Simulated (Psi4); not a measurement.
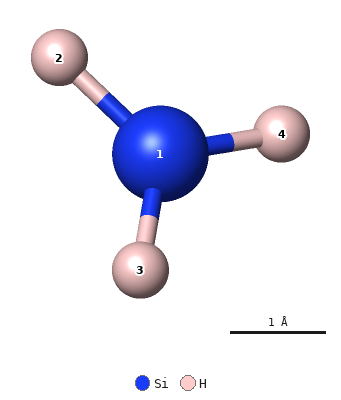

**Figure 1.** The input geometry (ball-and-stick view, seen at a tilt; atoms are numbered from 1 in the order of the input).

## Field calculation of SiH$_{3}$ (charge +1)

The run: field calculation of SiH$_{3}$, charge +1, SMILES [SiH3+]. Method and program: DCT/6-31G*, RHF, DKH2, in an applied electric field (Psi4 1.11).

The run did not end well. The geometry comes from this level: PBE0-D4/def2-TZVP.

Input (calc.py)
```python
import psi4

psi4.set_memory(1600000000)
psi4.set_num_threads(1)
psi4.core.set_output_file('output.dat', False)

with open('h3si.xyz') as f:
    atoms = ''.join(f.readlines()[2:])
m = psi4.geometry('1 1\n' + atoms + 'symmetry c1\nno_reorient\nno_com')

psi4.set_options({
    'scf_type': 'df',
    'dct_functional': 'odc-06',
    'perturb_h': True,
    'perturb_with': 'dipole',
    'perturb_dipole': [-0.0, -0.0, -0.005],
    'relativistic': 'dkh',
    'dkh_order': 2,
})

e_tot = psi4.energy('dct/6-31G*', molecule=m)
print('E =', round(e_tot, 9))
for k, v in sorted(psi4.core.scalar_variables().items()):
    print(f'{k:45s} {v:18.10f}')
```

File h3si.xyz
```
4
H3Si
Si     0.000000     0.000000     0.000000
H      0.686900     0.675400     1.113000
H     -0.118400    -1.467200    -0.009900
H     -0.568500     0.791700    -1.103100
```

Launch command:
```bash
python calc.py
```

The program's output
```
Relativistic analytic gradients are not implemented yet, re-routing to finite differences.

   => Loading Basis Set <=

    Name: 6-31G*
    Role: ORBITAL
    Keyword: BASIS

         ---------------------------------------------------------
                                   SCF
                              RHF Reference
                        1 Threads,   1525 MiB Core
         ---------------------------------------------------------

  ==> Geometry <==

    Molecular point group: c1
    Full point group: C1

    Geometry (in Angstrom), charge = 1, multiplicity = 1:

       Center              X                  Y                   Z               Mass
    ------------   -----------------  -----------------  -----------------  -----------------
         SI           0.000000000000     0.000000000000     0.000000000000    27.976926534650
         H            0.686900000000     0.675400000000     1.113000000000     1.007825032230
         H           -0.118400000000    -1.467200000000    -0.009900000000     1.007825032230
         H           -0.568500000000     0.791700000000    -1.103100000000     1.007825032230

  Running in c1 symmetry.

  Rotational constants: A =      5.14663  B =      5.14616  C =      2.57320 [cm^-1]
  Rotational constants: A = 154292.22851  B = 154278.01600  C =  77142.56097 [MHz]
  Nuclear repulsion =   15.721450087033409

  Charge       = 1
  Multiplicity = 1
  Electrons    = 16
  Nalpha       = 8
  Nbeta        = 8

  ==> Algorithm <==

  SCF Algorithm Type is DF.
  DIIS enabled.
  MOM disabled.
  Fractional occupation disabled.
  Guess Type is SAD.
  Energy threshold   = 1.00e-08
  Density threshold  = 1.00e-08
  Integral threshold = 1.00e-12

  ==> Primary Basis <==

  Basis Set: 6-31G*
    Blend: 6-31G*
    Number of shells: 14
    Number of basis functions: 25
    Number of Cartesian functions: 25
    Spherical Harmonics?: false
    Max angular momentum: 2

   => Loading Basis Set <=

    Name: (6-31G* AUX)
    Role: JKFIT
    Keyword: DF_BASIS_SCF

   => Loading Basis Set <=

    Name: (6-31G* AUX)
    Role: DECON
    Keyword: BASIS_RELATIVISTIC

  ==> Integral Setup <==

  DFHelper Memory: AOs need 0.001 GiB; user supplied 1.118 GiB.
  SCF_SUBTYPE=INCORE selected. In-core MEM_DF algorithm will be used.
  Using in-core AOs.

  ==> MemDFJK: Density-Fitted J/K Matrices <==

    J tasked:                   Yes
    K tasked:                   Yes
    wK tasked:                   No
    Memory [MiB]:              1144
    Algorithm:                 Core
    Schwarz Cutoff:           1E-12
    Mask sparsity (%):       0.0000
    Fitting Condition:        1E-10

   => Auxiliary Basis Set <=

  Basis Set: (6-31G* AUX)
    Blend: CC-PVDZ-JKFIT
    Number of shells: 63
    Number of basis functions: 205
    Number of Cartesian functions: 205
    Spherical Harmonics?: false
    Max angular momentum: 3

  Perturbing V by -0.005000 mu(z).
    Computing 2-order Douglas-Kroll-Hess integrals.
    Adding Douglas-Kroll-Hess corrections to the potential integrals.
  Minimum eigenvalue in the overlap matrix is 9.8056239297E-03.
  Reciprocal condition number of the overlap matrix is 2.0979349147E-03.
    Using symmetric orthogonalization.

  ==> Pre-Iterations <==

  SCF Guess: Superposition of Atomic Densities via on-the-fly atomic UHF (no occupation information).

   -------------------------
    Irrep   Nso     Nmo
   -------------------------
     A         25      25
   -------------------------
    Total      25      25
   -------------------------

  ==> Iterations <==

                           Total Energy        Delta E     RMS |[F,P]|

   @DF-RHF iter SAD:  -290.58620338834197   -2.90586e+02   0.00000e+00
   @DF-RHF iter   1:  -290.83390366615464   -2.47700e-01   6.28510e-03 DIIS/ADIIS
   @DF-RHF iter   2:  -290.86088161958639   -2.69780e-02   1.13731e-03 DIIS/ADIIS
   @DF-RHF iter   3:  -290.86182067154840   -9.39052e-04   2.35770e-04 DIIS/ADIIS
   @DF-RHF iter   4:  -290.86187219334198   -5.15218e-05   5.44091e-05 DIIS
   @DF-RHF iter   5:  -290.86187510813409   -2.91479e-06   3.85788e-06 DIIS
   @DF-RHF iter   6:  -290.86187512008064   -1.19466e-08   5.12222e-07 DIIS
   @DF-RHF iter   7:  -290.86187512030511   -2.24475e-10   3.19948e-08 DIIS
   @DF-RHF iter   8:  -290.86187512030563   -5.11591e-13   2.29735e-09 DIIS
  Energy and wave function converged.

  ==> Post-Iterations <==

    Orbital Energies [Eh]
    ---------------------

    Doubly Occupied:

       1A    -69.289297     2A     -6.494306     3A     -4.577213
       4A     -4.572974     5A     -4.572882     6A     -0.989965
       7A     -0.777870     8A     -0.773133

    Virtual:

       9A     -0.245066    10A     -0.065896    11A     -0.050861
      12A     -0.044162    13A      0.046695    14A      0.137114
      15A      0.139995    16A      0.156809    17A      0.497040
      18A      0.497258    19A      0.596947    20A      0.604403
      21A      0.605611    22A      0.957048    23A      1.131060
      24A      1.136726    25A      2.891707

    Final Occupation by Irrep:
              A
    DOCC [     8 ]
    NA   [     8 ]
    NB   [     8 ]

  @DF-RHF Final Energy:  -290.86187512030563

   => Energetics <=

    Nuclear Repulsion Energy =             15.7214500870334088
    One-Electron Energy =                -429.0713691557563720
    Two-Electron Energy =                 122.4880439484173138
    Total Energy =                       -290.8618751203056263

Computation Completed

Properties will be evaluated at   0.000000,   0.000000,   0.000000 [a0]

Properties computed using the SCF density matrix

 Multipole Moments:

 ------------------------------------------------------------------------------------
     Multipole            Electronic (a.u.)      Nuclear  (a.u.)        Total (a.u.)
 ------------------------------------------------------------------------------------

 L = 1.  Multiply by 2.5417464519 to convert [e a0] to [Debye]
 Dipole X            :          0.0213875            0.0000000            0.0213875
 Dipole Y            :         -0.0016967           -0.0001890           -0.0018857
 Dipole Z            :          0.0841934           -0.0000000            0.0841934
 Magnitude           :                                                    0.0868879

 ------------------------------------------------------------------------------------

	total time  =          0 seconds =       0.00 minutes
   => Loading Basis Set <=

    Name: (6-31G* AUX)
    Role: DECON
    Keyword: BASIS_RELATIVISTIC

 MINTS: Wrapper to libmints.

   Calculation information:
      Number of threads:                 1
      Number of atoms:                   4
      Number of AO shells:              14
      Number of SO shells:              14
      Number of primitives:             39
      Number of atomic orbitals:        25
      Number of basis functions:        25

      Number of irreps:                  1
      Integral cutoff                 1.00e-12
      Number of functions per irrep: [  25 ]

 OEINTS: Overlap, kinetic, potential, dipole, and quadrupole integrals
         stored in file 35.

      Computing two-electron integrals...done
      Computed 37693 non-zero two-electron integrals.
        Stored in file 33.

	***********************************************************************************
	*                             Density Cumulant Theory                             *
	***********************************************************************************

	                  ************************************************
	                  *         Density Fitting Module in DCT        *
	                  ************************************************

Could not find requested basisset (DF_BASIS_DCT).
```

Standard output
```
Traceback (most recent call last):
  [frames left out]
RuntimeError:
Fatal Error: MintsHelper::get_basisset: Requested basis set (DF_BASIS_DCT) was not set!
```

Outcome

```csv
quantity,value
outcome,ended with an error
hardware,"1 thread of AMD EPYC (Zen 5), 64 GiB of memory available, shared host"
wall time,1.4 s
peak memory,0.19 GiB
```

Diagnosis

The run ended with an error: “Fatal Error: MintsHelper::get_basisset: Requested basis set (DF_BASIS_DCT) was not set”
